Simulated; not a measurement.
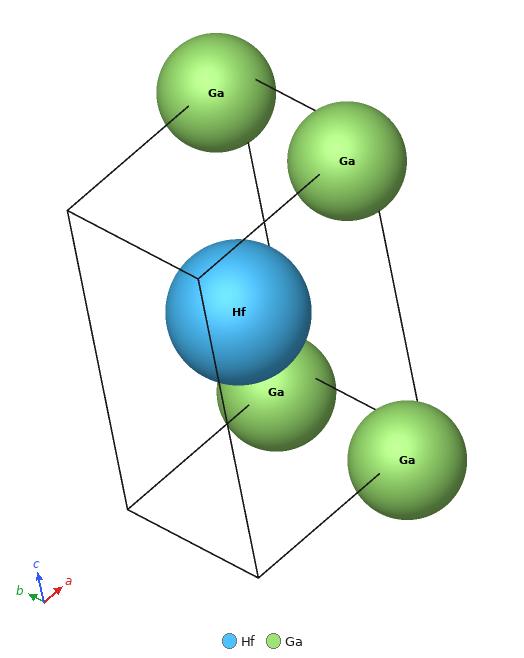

Structure drawing (spheres-only), viewed slightly off an axis. Thin lines show the cell (the run's own, in a reduced setting), with boundary atoms drawn in all their periodic places.

```xyz
2
Lattice="-2.5472 2.5148 0.0399 0.1060 2.5809 -2.5907 -2.6313 -0.1241 -2.6087" Properties=species:S:1:pos:R:3 pbc="T T T"
Hf   -2.5961    2.5117   -2.7344
Ga   -4.8164    2.3514   -2.5661
```

Electronic-structure method: unnamed code, DFT, PAW plane waves, r2SCAN. Parameters: a basis cut at 500 eV, k-points about 0.36 Å⁻¹ apart, tetrahedron occupations, no spin polarisation.

Q: How charged are the atoms, by the Bader scheme?

A: Hf +1.30 e; Ga -1.30 e.

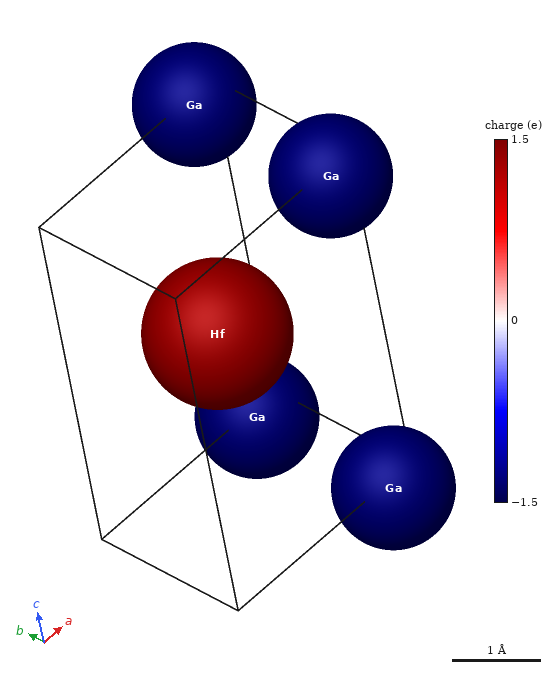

The atoms coloured by those charges.

The model is a generated cell, made by substituting some atoms of a known structure, with the atoms shaken; its atoms and cell weren't optimised. The program was used for an electronic-structure calculation on it.

Timing: the run behind this (2 atoms in its input) took 62 s on 2 threads (processor not recorded). The program was a development build.
